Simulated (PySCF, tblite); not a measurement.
# C2H4O3, a complex of two parts: NMR shifts, interaction energy, infrared bands, spin-spin couplings and core binding energies

Aim: the NMR shifts, interaction energy, infrared bands, spin-spin couplings and core binding energies of `CO` with `O=C=O`.

Programs: tblite 0.8.0 and PySCF 2.14.0. All values are calculated, for the isolated system unless a continuum is named. Atoms count from 0, parts from 1.

## (1) Starting point

9 atoms, charge 0, multiplicity 1; geometry: rigid parts in contact. Parts: 1 = atoms 0–5, `CO`, charge 0; 2 = atoms 6–8, `O=C=O`, charge 0.

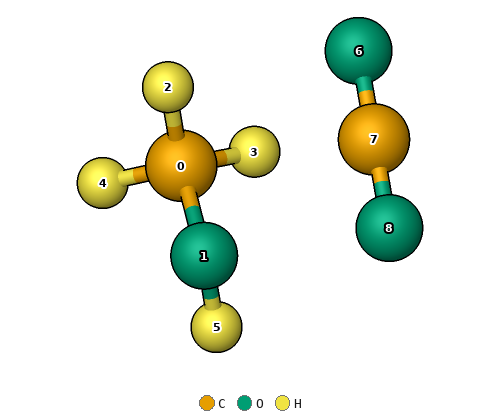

The starting geometry (carbon amber, oxygen teal, hydrogen yellow), atoms numbered.

## (2) Search for minima with GFN2-xTB

What the job is given:

```
{"job": {"kind": "dock", "xc": "GFN2-xTB", "basis": "xTB"}, "charge": 0, "multiplicity": 1, "parts": [{"atoms": "0-5", "charge": 0, "multiplicity": 1}, {"atoms": "6-8", "charge": 0, "multiplicity": 1}]}
C     -0.362210     0.024055    -0.000124
O      0.964810     0.455779    -0.175120
H     -0.999405     0.864663    -0.268996
H     -0.601618    -0.825009    -0.649936
H     -0.563476    -0.255643     1.039828
H      1.561899    -0.263845     0.054348
O     -0.543675     1.303095    -2.710846
C      0.596857     1.386911    -2.702896
O      1.737393     1.470723    -2.694950
```

With the program's defaults for keys left out, this is: GFN2-xTB search for minima from random contacts, gas phase.

Launch:

```console
> OMP_NUM_THREADS=1 python cluster_run.py task.json out
```

This one command runs all jobs of the session in turn.

Log:

```text
step      E/eV     max force
  0    -504.43119    0.381
  1    -504.43140    0.918
  2    -504.43549    0.197
  3    -504.43691    0.167
  4    -504.43753    0.178
  5    -504.43830    0.152
  6    -504.44078    0.253
  7    -504.44507    0.414
  8    -504.45101    0.480
  9    -504.45605    0.383
 10    -504.45894    0.143
 11    -504.45995    0.077
 12    -504.46049    0.127
 13    -504.46106    0.131
 14    -504.46135    0.064
 15    -504.46147    0.027
 16    -504.46157    0.041
 17    -504.46173    0.082
 18    -504.46199    0.106
 19    -504.46235    0.090
 20    -504.46278    0.075
 21    -504.46328    0.085
 22    -504.46399    0.156
 23    -504.46506    0.221
 24    -504.46632    0.189
 25    -504.46732    0.109
 26    -504.46812    0.122
 27    -504.46905    0.182
 28    -504.46998    0.176
 29    -504.47052    0.075
 30    -504.47069    0.033
 31    -504.47076    0.066
 32    -504.47082    0.031
 33    -504.47089    0.021
 34    -504.47093    0.025
 35    -504.47101    0.036
 36    -504.47112    0.045
 37    -504.47127    0.041
 38    -504.47142    0.030
 39    -504.47151    0.029
 40    -504.47156    0.027
 41    -504.47161    0.022
 42    -504.47165    0.017
 43    -504.47168    0.017
 44    -504.47171    0.018
 45    -504.47175    0.020
 46    -504.47182    0.023
 47    -504.47192    0.028
 48    -504.47205    0.036
 49    -504.47220    0.038
 50    -504.47238    0.054
 51    -504.47270    0.078
 52    -504.47327    0.107
 53    -504.47400    0.138
 54    -504.47476    0.100
 55    -504.47513    0.224
 56    -504.47593    0.087
 57    -504.47628    0.046
 58    -504.47635    0.179
 59    -504.47672    0.063
 60    -504.47686    0.044
 61    -504.47708    0.062
 62    -504.47716    0.025
 63    -504.47724    0.045
 64    -504.47725    0.132
 65    -504.47734    0.042
 66    -504.47734    0.033
 67    -504.47740    0.036
 68    -504.47743    0.029
 69    -504.47748    0.033
 70    -504.47756    0.027
 71    -504.47765    0.034
 72    -504.47782    0.048
 73    -504.47800    0.083
 74    -504.47814    0.050
 75    -504.47840    0.044
 76    -504.47855    0.019
 77    -504.47857    0.025
 78    -504.47858    0.012

distinct minima (kcal/mol above the one taken): 0.00 0.22 1.11 2.18
by PBE0-D3(BJ)/def2-SVP single points: 0.00 0.25 2.14 4.24
binding energy -2.934 kcal/mol
```

Along the way:

| step | energy from step 0 (eV) | largest force (eV/Å) |
| --- | --- | --- |
| 0 | 0.0000 | 0.3807 |
| 3 | -0.0057 | 0.1674 |
| 6 | -0.0096 | 0.2530 |
| 9 | -0.0249 | 0.3833 |
| 12 | -0.0293 | 0.1274 |
| 15 | -0.0303 | 0.0266 |
| 18 | -0.0308 | 0.1054 |
| 21 | -0.0321 | 0.0850 |
| 24 | -0.0351 | 0.1889 |
| 27 | -0.0379 | 0.1819 |
| 30 | -0.0395 | 0.0333 |
| 33 | -0.0397 | 0.0212 |
| 36 | -0.0399 | 0.0450 |
| 39 | -0.0403 | 0.0297 |
| 42 | -0.0405 | 0.0175 |
| 45 | -0.0406 | 0.0201 |
| 48 | -0.0409 | 0.0362 |
| 51 | -0.0415 | 0.0785 |
| 54 | -0.0436 | 0.0997 |
| 57 | -0.0451 | 0.0453 |
| 60 | -0.0457 | 0.0439 |
| 63 | -0.0460 | 0.0457 |
| 66 | -0.0462 | 0.0330 |
| 69 | -0.0463 | 0.0330 |
| 72 | -0.0466 | 0.0487 |
| 75 | -0.0472 | 0.0434 |
| 78 | -0.0474 | 0.0120 |

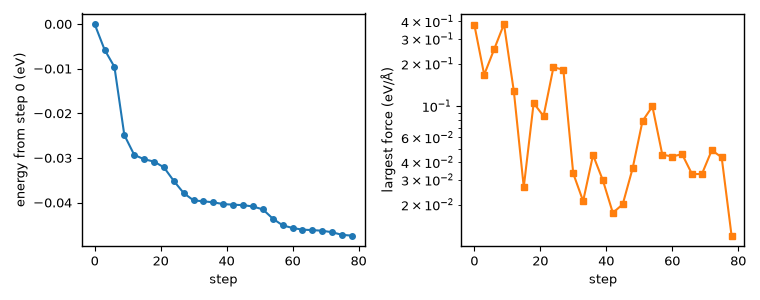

Energy and force, step by step.

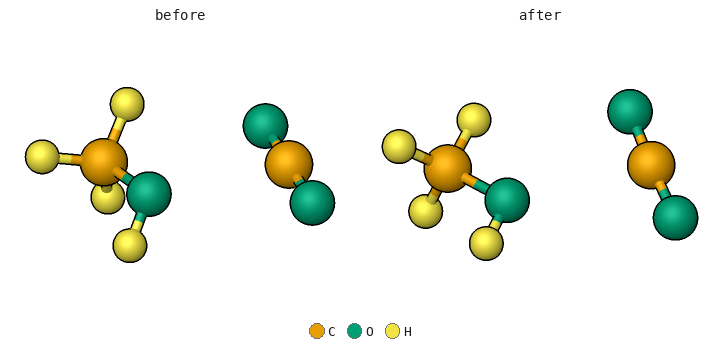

Before and after, at one scale.

Close pairs (by a distance rule), those that changed most:

| bond | before (Å) | after (Å) | change (Å) |
| --- | --- | --- | --- |
| C0–O1 | 1.406 | 1.410 | +0.003 |
| C0–H4 | 1.096 | 1.094 | -0.001 |
| C0–H3 | 1.096 | 1.095 | -0.001 |
| O6–C7 | 1.144 | 1.144 | +0.001 |
| O1–H5 | 0.963 | 0.963 | +0.000 |
| C0–H2 | 1.089 | 1.088 | -0.000 |
| C7–O8 | 1.144 | 1.144 | +0.000 |

Contacts between the parts in the structure taken on (a selection, picked against the atoms' radii; other short pairs can be missing):

| atoms | distance (Å) | kind (by distance and angle) | angle (°) |
| --- | --- | --- | --- |
| O1···C7 | 2.64 | inside the van der Waals sum | – |

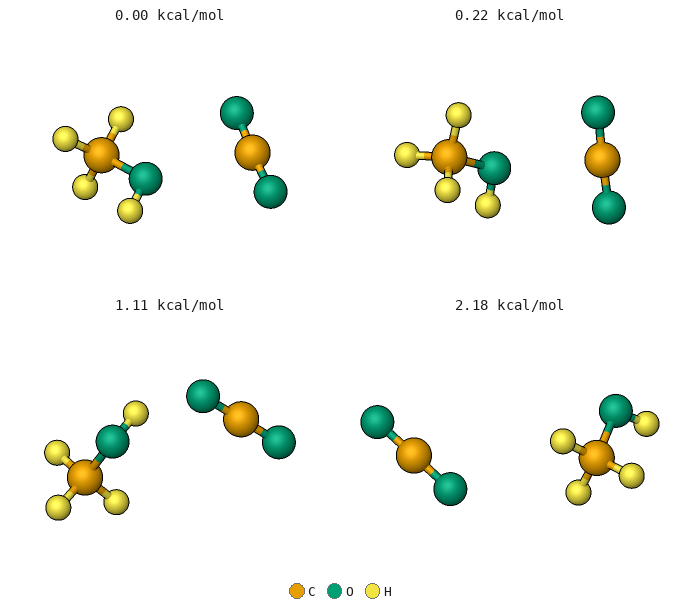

The minima found from 6 starts, with xTB energies counted from the lowest.

## (3) Geometry optimisation at PBE0-D3(BJ)/def2-SVPD

What the job is given:

```
{"job": {"xc": "PBE0", "basis": "def2-SVPD", "d3": "d3bj", "grid": 2, "kind": "geom", "shake": 0.01}, "charge": 0, "multiplicity": 1, "parts": [{"atoms": "0-5", "charge": 0, "multiplicity": 1}, {"atoms": "6-8", "charge": 0, "multiplicity": 1}]}
C     -0.411205    -0.138229     0.071980
O      0.805650     0.319276    -0.435639
H     -1.213026     0.462213    -0.462012
H     -0.559423    -1.175220    -0.132664
H     -0.520293     0.065059     1.132544
H      1.512703    -0.158644     0.003349
O     -0.364626     1.823818    -2.610202
C      0.749066     1.582060    -2.756537
O      1.835977     1.357247    -2.928060
```

Log:

```text
step   0  E = -303.77319129  max force = 0.086009
step   1  E = -303.77863566  max force = 0.008386
step   2  E = -303.77885373  max force = 0.001577
step   3  E = -303.77889067  max force = 0.000711
step   4  E = -303.77894313  max force = 0.002046
step   5  E = -303.77896116  max force = 0.001435
step   6  E = -303.77897632  max force = 0.000166
step   7  E = -303.77898135  max force = 0.000468
step   8  E = -303.77898535  max force = 0.000496
step   9  E = -303.77898760  max force = 0.000211
optimisation converged
```

It took 54 s on 1 thread of Arm Neoverse V2, shared host; peak memory 0.56 GiB.

Relaxation path:

| step | energy from step 0 (eV) | largest force component (eV/Å) |
| --- | --- | --- |
| 0 | 0.0000 | 4.4228 |
| 1 | -0.1481 | 0.4312 |
| 2 | -0.1541 | 0.0811 |
| 3 | -0.1551 | 0.0366 |
| 4 | -0.1565 | 0.1052 |
| 5 | -0.1570 | 0.0738 |
| 6 | -0.1574 | 0.0085 |
| 7 | -0.1576 | 0.0241 |
| 8 | -0.1577 | 0.0255 |
| 9 | -0.1577 | 0.0109 |

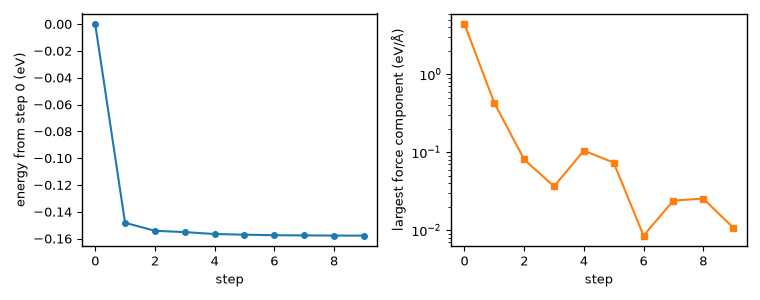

Energy and force, step by step.

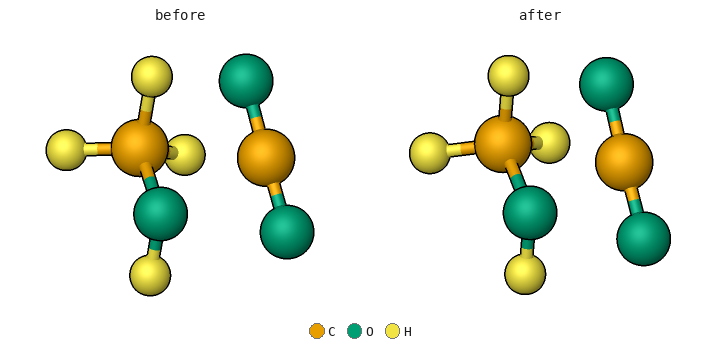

Before and after, at one scale.

Distances of close pairs at the start and the end, largest changes first:

| bond | before (Å) | after (Å) | change (Å) |
| --- | --- | --- | --- |
| C0–H2 | 1.135 | 1.097 | -0.038 |
| C7–O8 | 1.123 | 1.159 | +0.036 |
| C0–H3 | 1.067 | 1.103 | +0.036 |
| C0–H4 | 1.085 | 1.103 | +0.018 |
| C0–O1 | 1.396 | 1.408 | +0.012 |
| O6–C7 | 1.149 | 1.160 | +0.011 |
| O1–H5 | 0.960 | 0.959 | -0.001 |

The final coordinates are the input of the step that follows.

| at the end point | value |
| --- | --- |
| point group (found at 0.08 Å tolerance) | C1 |
| rotational constants (GHz, main isotopes) | 9.497, 2.552, 2.043 |
| dipole moment (D) | 2.09 |

Contacts at the end point (a selection, picked against the atoms' radii; other short pairs can be missing):

| atoms | distance (Å) | kind (by distance and angle) | angle (°) |
| --- | --- | --- | --- |
| O1···C7 | 2.71 | inside the van der Waals sum | – |

Against the parts relaxed at this level the binding energy is -3.90 kcal/mol, without counterpoise.

## (4) Nuclear shieldings: PBE0/pcSseg-2

What the job is given:

```
{"job": {"kind": "nmr", "xc": "PBE0", "basis": "pcSseg-2"}, "charge": 0, "multiplicity": 1, "parts": [{"atoms": "0-5", "charge": 0, "multiplicity": 1}, {"atoms": "6-8", "charge": 0, "multiplicity": 1}]}
C     -0.502148    -0.190608     0.071922
O      0.740040     0.170664    -0.484127
H     -1.257371     0.464443    -0.380316
H     -0.770130    -1.236388    -0.154850
H     -0.525963    -0.045143     1.165074
H      1.440393    -0.364085    -0.105298
O     -0.309996     1.889949    -2.616050
C      0.823934     1.676173    -2.738487
O      1.956340     1.491054    -2.904656
```

Method: GIAO PBE0/pcSseg-2 NMR shielding, non-relativistic, gas phase.

Log:

```text
coarse grid: 7912 points
cycle   1  E = -303.9357939590  dE =  6.941e-01  |g| = 1.012e+00  |ddm| = 2.027e+00
cycle   2  E = -303.6480793564  dE =  2.877e-01  |g| = 1.655e+00  |ddm| = 1.129e+00
cycle   3  E = -304.1152546088  dE = -4.672e-01  |g| = 6.571e-02  |ddm| = 7.324e-01
cycle   4  E = -304.1157372034  dE = -4.826e-04  |g| = 4.511e-02  |ddm| = 5.712e-02
cycle   5  E = -304.1160845993  dE = -3.474e-04  |g| = 1.005e-02  |ddm| = 2.340e-02
cycle   6  E = -304.1161004892  dE = -1.589e-05  |g| = 2.772e-03  |ddm| = 5.197e-03
cycle   7  E = -304.1161017775  dE = -1.288e-06  |g| = 1.060e-03  |ddm| = 1.505e-03
final grid: 77528 points
cycle   8  E = -304.1083297089  dE = -5.301e-05  |g| = 1.150e-02  |ddm| = 3.033e-02
cycle   9  E = -304.1082959164  dE =  3.379e-05  |g| = 1.821e-02  |ddm| = 1.117e-02
cycle  10  E = -304.1083521513  dE = -5.623e-05  |g| = 2.025e-03  |ddm| = 7.206e-03
cycle  11  E = -304.1083528750  dE = -7.237e-07  |g| = 6.152e-04  |ddm| = 9.670e-04
cycle  12  E = -304.1083529338  dE = -5.877e-08  |g| = 2.251e-04  |ddm| = 3.133e-04
cycle  13  E = -304.1083529434  dE = -9.571e-09  |g| = 4.309e-05  |ddm| = 1.046e-04
cycle  14  E = -304.1083529436  dE = -2.731e-10  |g| = 1.487e-05  |ddm| = 2.383e-05
converged SCF energy = -304.1083529436

GIAO shielding tensors (ppm)
atom      isotropic    diamagn.    paramagn.     s11        s22        s33       span
  0 C      130.049     241.488    -111.439    100.226    107.221    182.700     82.474
  1 O      323.481     390.127     -66.647    284.932    295.266    390.243    105.311
  2 H       27.674      31.401      -3.727     23.935     27.028     32.059      8.123
  3 H       27.743      31.049      -3.306     23.926     25.585     33.720      9.794
  4 H       27.728      31.054      -3.326     23.809     25.614     33.761      9.952
  5 H       31.395      35.225      -3.830     21.465     28.433     44.287     22.822
  6 O      209.302     391.497    -182.195    109.671    115.285    402.950    293.278
  7 C       51.086     264.058    -212.972    -67.375    -63.650    284.283    351.658
  8 O      207.196     391.282    -184.086    104.856    112.553    404.180    299.324

== part 1 alone, relaxed ==
coarse grid: 4656 points
cycle   1  E = -115.5792730107  dE =  5.985e-02  |g| = 5.916e-01  |ddm| = 1.403e+00
cycle   2  E = -115.5018806587  dE =  7.739e-02  |g| = 8.860e-01  |ddm| = 7.477e-01
cycle   3  E = -115.6423578036  dE = -1.405e-01  |g| = 4.733e-02  |ddm| = 4.658e-01
cycle   4  E = -115.6427073631  dE = -3.496e-04  |g| = 1.726e-02  |ddm| = 2.507e-02
cycle   5  E = -115.6427707898  dE = -6.343e-05  |g| = 5.026e-03  |ddm| = 1.154e-02
cycle   6  E = -115.6427760987  dE = -5.309e-06  |g| = 3.274e-04  |ddm| = 2.536e-03
final grid: 43904 points
cycle   7  E = -115.6398048340  dE = -4.217e-05  |g| = 6.414e-03  |ddm| = 1.446e-02
cycle   8  E = -115.6397996356  dE =  5.198e-06  |g| = 8.380e-03  |ddm| = 6.079e-03
cycle   9  E = -115.6398128121  dE = -1.318e-05  |g| = 7.709e-04  |ddm| = 3.517e-03
cycle  10  E = -115.6398129182  dE = -1.061e-07  |g| = 2.002e-04  |ddm| = 4.823e-04
cycle  11  E = -115.6398129262  dE = -7.984e-09  |g| = 1.803e-05  |ddm| = 1.033e-04
cycle  12  E = -115.6398129263  dE = -4.806e-11  |g| = 2.143e-06  |ddm| = 1.061e-05
converged SCF energy = -115.6398129263

GIAO shielding tensors (ppm)
atom      isotropic    diamagn.    paramagn.     s11        s22        s33       span
  0 C      129.936     238.574    -108.639     99.876    107.746    182.185     82.309
  1 O      328.354     382.676     -54.322    286.797    303.344    394.921    108.124
  2 H       27.857      28.468      -0.612     24.882     25.890     32.798      7.916
  3 H       27.719      29.128      -1.409     23.946     25.920     33.291      9.345
  4 H       27.719      29.121      -1.402     23.946     25.920     33.291      9.345
  5 H       31.774      31.250       0.524     22.402     28.534     44.387     21.985

== part 2 alone, relaxed ==
coarse grid: 3264 points
cycle   1  E = -188.3429482428  dE =  6.334e-01  |g| = 8.455e-01  |ddm| = 1.477e+00
cycle   2  E = -188.1060946401  dE =  2.369e-01  |g| = 1.464e+00  |ddm| = 8.972e-01
cycle   3  E = -188.4687255608  dE = -3.626e-01  |g| = 2.590e-02  |ddm| = 6.034e-01
cycle   4  E = -188.4688240681  dE = -9.851e-05  |g| = 1.108e-02  |ddm| = 2.344e-02
cycle   5  E = -188.4688480527  dE = -2.398e-05  |g| = 1.886e-03  |ddm| = 8.354e-03
cycle   6  E = -188.4688485372  dE = -4.845e-07  |g| = 1.904e-04  |ddm| = 6.862e-04
final grid: 33624 points
cycle   7  E = -188.4643867164  dE = -9.801e-06  |g| = 9.378e-03  |ddm| = 2.292e-02
cycle   8  E = -188.4643603773  dE =  2.634e-05  |g| = 1.572e-02  |ddm| = 8.990e-03
cycle   9  E = -188.4644010439  dE = -4.067e-05  |g| = 2.632e-04  |ddm| = 5.885e-03
cycle  10  E = -188.4644010561  dE = -1.216e-08  |g| = 4.767e-05  |ddm| = 1.745e-04
cycle  11  E = -188.4644010564  dE = -2.707e-10  |g| = 3.182e-05  |ddm| = 4.210e-05
cycle  12  E = -188.4644010565  dE = -1.733e-10  |g| = 7.821e-06  |ddm| = 1.419e-05
converged SCF energy = -188.4644010565

GIAO shielding tensors (ppm)
atom      isotropic    diamagn.    paramagn.     s11        s22        s33       span
  0 O      212.681     392.324    -179.643    111.787    111.789    414.468    302.681
  1 C       51.477     266.407    -214.930    -65.560    -65.560    285.550    351.110
  2 O      212.681     392.324    -179.644    111.787    111.788    414.468    302.681
```

Wall time 22 s (1 thread of Arm Neoverse V2, shared host); peak memory 0.81 GiB.

No reference compound was run at this level, so shieldings alone are listed.

| atoms | environment | σ (ppm) |
| --- | --- | --- |
| C7 | carbon bonded to 2 O | 51.1 |
| C0 | carbon bonded to O, 3 H | 130.0 |
| H2 | hydrogen on a carbon bonded to O | 27.67 |
| H4 | hydrogen on a carbon bonded to O | 27.73 |
| H3 | hydrogen on a carbon bonded to O | 27.74 |
| H5 | hydrogen on an oxygen bonded to C | 31.39 |
| O8 | oxygen bonded to C | 207.2 |
| O6 | oxygen bonded to C | 209.3 |
| O1 | oxygen bonded to C, H | 323.5 |

Charges from the same density, by scheme (e):

| atoms | Mulliken | IAO | Hirshfeld | ESP fit |
| --- | --- | --- | --- | --- |
| C0 | 0.16 | -0.21 | -0.05 | -0.06 |
| O1 | -0.45 | -0.57 | -0.22 | -0.54 |
| O6 | -0.29 | -0.37 | -0.17 | -0.35 |
| C7 | 0.55 | 0.72 | 0.32 | 0.71 |
| O8 | -0.27 | -0.36 | -0.18 | -0.38 |

ESP fit charges:

| atom | value (e) |
| --- | --- |
| C0 | -0.06 |
| O1 | -0.54 |
| H2 | 0.11 |
| H3 | 0.06 |
| H4 | 0.06 |
| H5 | 0.40 |
| O6 | -0.35 |
| C7 | 0.71 |
| O8 | -0.38 |

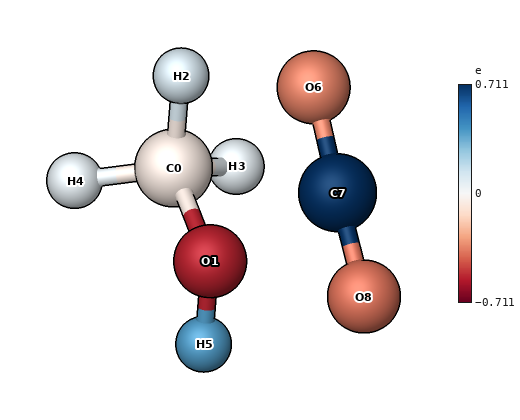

ESP fit charges, as colours on the atoms.

Mayer bond orders: C0–O1 0.91, O6–C7 2.08, C7–O8 2.10.

What binding changes (parts relaxed alone, same level, their own basis):

| atom | σ alone (ppm) | σ in the cluster | shift on binding (ppm) |
| --- | --- | --- | --- |
| O8 | 212.68 | 207.20 | +5.48 |
| O1 | 328.35 | 323.48 | +4.87 |
| O6 | 212.68 | 209.30 | +3.38 |
| C7 | 51.48 | 51.09 | +0.39 |
| C0 | 129.94 | 130.05 | -0.11 |
| H5 | 31.77 | 31.39 | +0.38 |
| H2 | 27.86 | 27.67 | +0.18 |
| H3 | 27.72 | 27.74 | -0.02 |
| H4 | 27.72 | 27.73 | -0.01 |

(Part 1 of 3 ends here.)
